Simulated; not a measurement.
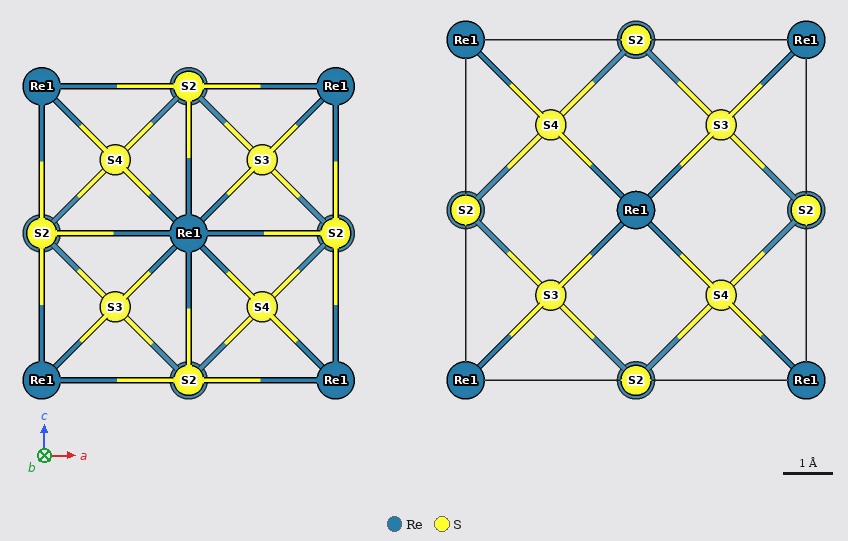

Two geometries of solid ReS3 (built on the BiF3 (D0_3)_225 type) (coarse preliminary run), drawn at one scale. One is the start of a relaxation, the other its converged end. The picture is a ball-and-stick view of the conventional cell (4 times the calculation's cell), seen along the b axis. Lengths and directions refer to the drawn axes.

Method: DFT PBE, scalar-relativistic, plane waves, PAW. Set-up: plane-wave cutoff 420 eV; k-point mesh 4 × 4 × 4; occupations gaussian; smearing width 0.1 eV; collinear spin; cell and atoms relaxed; force threshold 0.04 eV/Å; at most 70 steps.

Q: Which one is relaxed?

A: The left one is the relaxed one. Case: BiF3 (D0_3) type (Fm-3m, No. 225). The atoms keep their places relative to the cell (all moves are under 0.005 Å). The volume changes by −35.7 %, with a = b = c 7.075 → 6.108 Å (−13.7 %). Some distances before and after: Re1–S2 3.537 → 3.054 Å, S2–S3 3.063 → 2.645 Å, Re1–S3 3.063 → 2.645 Å. The space group stays Fm-3m (No. 225). Over 4 accepted moves (5 points after the start) the energy falls by 877 meV per atom. All forces vanish by symmetry, so only the cell relaxes. The pressure goes from −20.18 to −0.08 GPa. The SCF was repeated once at an unchanged geometry on a basis and grid sized afresh for the cell, which shifted the energy by 0.9 meV per atom at most. The program noted that the starting moments weren't kept.

Cost: the PBE cell relaxation behind this (4 atoms in its input) needed 9.9 s (wall time) on one thread of Intel Xeon 6975P-C (Granite Rapids), with a peak memory of 0.39 GiB. Command: `dft run input.yaml --threads 1 --pin off --max-ram 2560MiB --backend cpu --events-out ev --progress --plain --runs-dir out`. The host was shared, and the program was a development build.
